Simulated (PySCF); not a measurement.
**C$_{6}$H$_{5}$BO$_{5}$: NMR shielding calculation**

- system: C$_{6}$H$_{5}$BO$_{5}$
- method: GIAO mPW1PW91/6-31G* NMR shielding, non-relativistic, gas phase (PySCF 2.14.0)

The geometry comes from this level: GFN2-xTB. Figures and captions count atoms from 1; the log counts them from 0 in places.

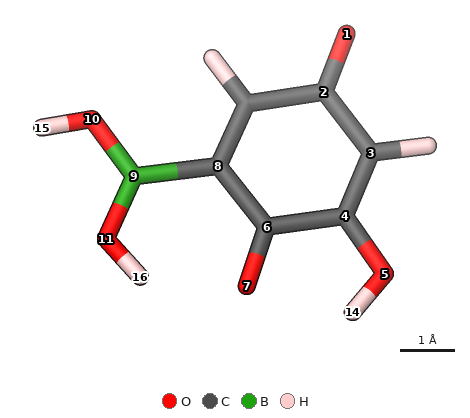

**Figure 1.** The structure (stick view, seen at a tilt; atoms are numbered from 1 in the order of the input). Bond lengths as drawn: B–C 1.60 Å, B–O 1.35 Å, C–C 1.34 to 1.49 Å, C–H 1.08 Å, C–O 1.22 to 1.33 Å and H–O 0.96 to 0.98 Å.

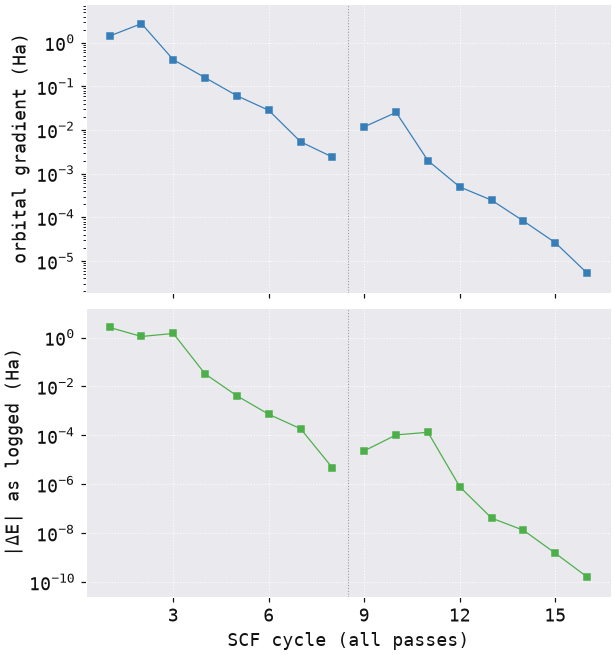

**Figure 2.** Convergence of the self-consistent field: orbital gradient and size of the energy change against the SCF cycle. The dotted line marks the change from a coarse to the final integration grid. The first 8 cycles use a coarse grid, the final grid takes over at cycle 9, and the field converges after 16 cycles in all.

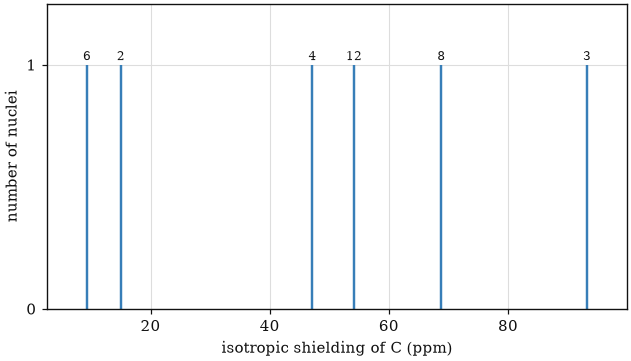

**Figure 3.** Isotropic shieldings of the carbon nuclei in this fixed geometry, labelled by atom number; shielding grows to the right, so chemical shift grows to the left. The least shielded is C6 (9.3 ppm), the most shielded C3 (93.2 ppm).

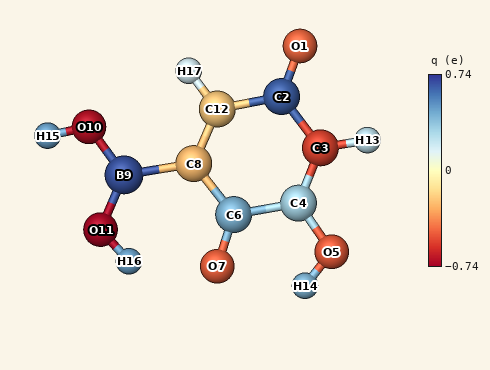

**Figure 4.** ESP-fitted charges, as the colour of each atom (ball-and-stick view, seen on its broad side; atoms are numbered from 1 in the order of the input). By element: O −0.71 to −0.45, C −0.53 to +0.63, B +0.66 and H +0.17 to +0.46 e.

The input that produced these results follows, with the program's output.

The input:
```
{"job": {"xc": "mPW1PW91", "basis": "6-31G*", "kind": "nmr", "pop": true}, "charge": 0, "multiplicity": 1}
O     -1.858651    -2.806516     0.161674
C     -1.418938    -1.672821     0.098126
C     -2.272686    -0.493542     0.141909
C     -1.751184     0.745638     0.069575
O     -2.480856     1.862710     0.105318
C     -0.281994     0.970623    -0.061270
O      0.112071     2.130903    -0.124761
C      0.596023    -0.203414    -0.105671
B      2.176253     0.016948    -0.240366
O      2.945733    -1.086774    -0.274158
O      2.731524     1.241319    -0.316421
C      0.038605    -1.424565    -0.029003
H     -3.337624    -0.643028     0.234088
H     -1.860454     2.616644     0.034771
H      3.884119    -0.910243    -0.354808
H      2.104569     1.971980    -0.284119
H      0.666493    -2.303832    -0.059379
```

The first line tells a small driver script what to run in PySCF; the rest is the geometry in Å.

Launched with:
```bash
OMP_NUM_THREADS=1 python <driver script> task.json out
```

Log:
```
coarse grid: 16136 points
cycle   1  E = -632.2374806380  dE =  2.590e+00  |g| = 1.430e+00  |ddm| = 4.710e+00
cycle   2  E = -631.1260671890  dE =  1.111e+00  |g| = 2.749e+00  |ddm| = 4.154e+00
cycle   3  E = -632.6012565580  dE = -1.475e+00  |g| = 4.090e-01  |ddm| = 3.383e+00
cycle   4  E = -632.6338074216  dE = -3.255e-02  |g| = 1.586e-01  |ddm| = 5.411e-01
cycle   5  E = -632.6379530393  dE = -4.146e-03  |g| = 6.108e-02  |ddm| = 1.931e-01
cycle   6  E = -632.6386818385  dE = -7.288e-04  |g| = 2.830e-02  |ddm| = 8.076e-02
cycle   7  E = -632.6388686665  dE = -1.868e-04  |g| = 5.388e-03  |ddm| = 2.848e-02
cycle   8  E = -632.6388733751  dE = -4.709e-06  |g| = 2.401e-03  |ddm| = 5.897e-03
final grid: 161360 points
cycle   9  E = -632.5340774399  dE = -2.351e-05  |g| = 1.190e-02  |ddm| = 3.845e-02
cycle  10  E = -632.5339726359  dE =  1.048e-04  |g| = 2.540e-02  |ddm| = 3.487e-02
cycle  11  E = -632.5341068004  dE = -1.342e-04  |g| = 1.996e-03  |ddm| = 2.517e-02
cycle  12  E = -632.5341075946  dE = -7.942e-07  |g| = 4.972e-04  |ddm| = 2.154e-03
cycle  13  E = -632.5341076361  dE = -4.154e-08  |g| = 2.472e-04  |ddm| = 6.621e-04
cycle  14  E = -632.5341076493  dE = -1.324e-08  |g| = 8.245e-05  |ddm| = 2.877e-04
cycle  15  E = -632.5341076509  dE = -1.528e-09  |g| = 2.630e-05  |ddm| = 9.589e-05
cycle  16  E = -632.5341076510  dE = -1.635e-10  |g| = 5.290e-06  |ddm| = 3.004e-05
converged SCF energy = -632.5341076510

GIAO shielding tensors (ppm)
atom      isotropic    diamagn.    paramagn.     s11        s22        s33       span
  0 O     -392.611     398.368    -790.979  -1190.016   -358.324    370.506   1560.523
  1 C       15.023     248.155    -233.131    -63.909    -18.105    127.084    190.993
  2 C       93.247     258.451    -165.205     25.555    101.054    153.130    127.575
  3 C       47.174     255.453    -208.279    -39.711     50.456    130.778    170.489
  4 O      228.390     393.983    -165.594    162.144    199.381    323.643    161.499
  5 C        9.348     254.046    -244.698    -64.116    -30.093    122.252    186.367
  6 O     -184.856     400.812    -585.668   -698.636   -264.827    408.894   1107.529
  7 C       68.805     257.979    -189.174    -25.318     59.331    172.403    197.720
  8 B       90.153     202.442    -112.289     73.970     93.879    102.611     28.642
  9 O      240.535     384.341    -143.805    149.564    274.468    297.574    148.010
 10 O      217.838     395.600    -177.763    111.385    246.753    295.375    183.990
 11 C       54.151     261.537    -207.386    -67.032     81.295    148.192    215.224
 12 H       26.672      27.826      -1.154     24.333     25.498     30.185      5.852
 13 H       25.963      29.518      -3.555     16.970     25.664     35.256     18.286
 14 H       28.573      25.825       2.747     23.111     24.827     37.781     14.670
 15 H       25.544      31.333      -5.789     16.318     24.415     35.900     19.582
 16 H       25.354      32.095      -6.740     21.695     23.254     31.114      9.419
```

Key numbers:

```csv
quantity,value
outcome,converged
total energy,−632.534108 hartree
HOMO,−7.53 eV
LUMO,−3.62 eV
dipole moment,2.58 D
"isotropic shielding, O",−392.6 to 240.5 ppm
"isotropic shielding, C",9.3 to 93.2 ppm
"isotropic shielding, B",90.2 ppm
"isotropic shielding, H",25.4 to 28.6 ppm
hardware,"1 CPU thread, shared host"
wall time,37 s
peak memory,0.87 GiB
```
